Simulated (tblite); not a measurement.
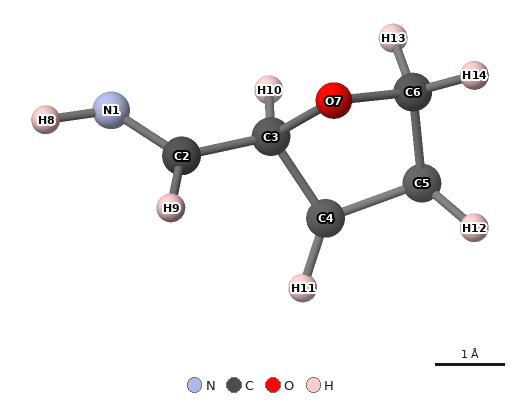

C5H7NO (charge +1, multiplicity 2), before the relaxation. The picture is a ball-and-stick view, seen face on.

Level of theory: tblite 0.8.0, GFN2-xTB geometry optimisation, gas phase.

```xyz
14

N     2.6657    0.4166    0.6754
C     1.7712   -0.2372   -0.0118
C     0.3825    0.1260    0.1638
C    -0.5567   -1.0045    0.4240
C    -1.9312   -0.4311    0.2055
C    -1.5323    0.8361   -0.5538
O    -0.2129    0.6196   -1.0291
H     3.6644    0.2244    0.6215
H     2.0865   -1.0458   -0.6647
H     0.2130    0.8599    0.9863
H    -0.3341   -2.0150    0.7232
H    -2.5705   -1.0806   -0.4171
H    -1.4147    1.6571    0.1981
H    -2.2315    1.0742   -1.3434
```

> Where does the relaxation end?

The atom that moves furthest after the best rigid fit is H9 (1.79 Å). By element the largest moves are H 1.79 Å, N 1.24 Å, O 0.98 Å, C 0.47 Å. Some distances before and after: C4–C5 1.505 → 1.342 Å, C2–C3 1.446 → 1.565 Å, N1–C2 1.304 → 1.225 Å, C5–C6 1.530 → 1.479 Å. Among the angles between lasting bonds that change: C4–C5–H12 112.7° → 127.9°, C6–C5–H12 111.0° → 123.3°, C2–C3–H10 113.6° → 101.8°. Among other motions, torsion angles change about C2–C3 by about 80°. Over 114 geometry steps the energy falls by 2.847 eV.

Step by step:

```tsv
step	E − E(0), eV
0	0.0000
1	-0.7014
2	-1.0391
3	-1.2548
4	-1.4671
5	-1.6830
6	-1.7880
7	-1.9727
8	-2.0557
9	-2.1568
10	-2.2192
15	-2.3926
21	-2.6001
26	-2.6794
32	-2.7302
37	-2.7509
43	-2.7588
48	-2.7609
54	-2.7635
59	-2.7681
65	-2.7757
70	-2.7893
76	-2.8053
81	-2.8130
87	-2.8317
92	-2.8364
98	-2.8389
103	-2.8426
109	-2.8464
114	-2.8465
```

Final geometry:

```xyz
14

N     2.4406   -0.7817    0.4725
C     1.7725    0.0914   -0.0676
C     0.3560    0.4425    0.4975
C    -0.4862   -0.7690    0.6707
C    -1.5965   -0.6210   -0.0681
C    -1.5493    0.6954   -0.7404
O    -0.3507    1.2994   -0.3299
H     3.3639   -1.1049    0.2219
H     2.0175    0.7250   -0.9233
H     0.6096    0.9558    1.4416
H    -0.1815   -1.6040    1.2722
H    -2.4169   -1.3063   -0.1698
H    -2.3939    1.3463   -0.4588
H    -1.5857    0.6309   -1.8406
```

After the run, drawn alike:

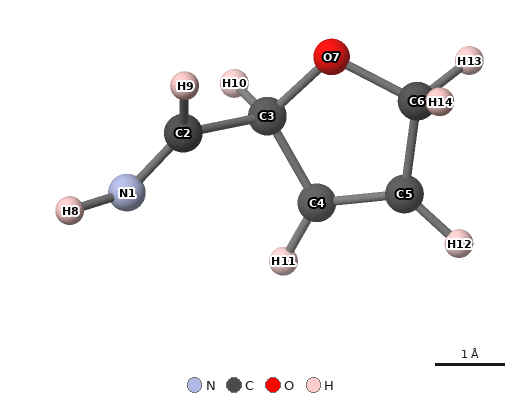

The GFN2-xTB geometry optimisation behind this (14 atoms in its input) took 0.48 s of wall time on one thread of Arm Neoverse V2, with a peak memory of 0.18 GiB. The host was shared with other jobs, which can slow a run.
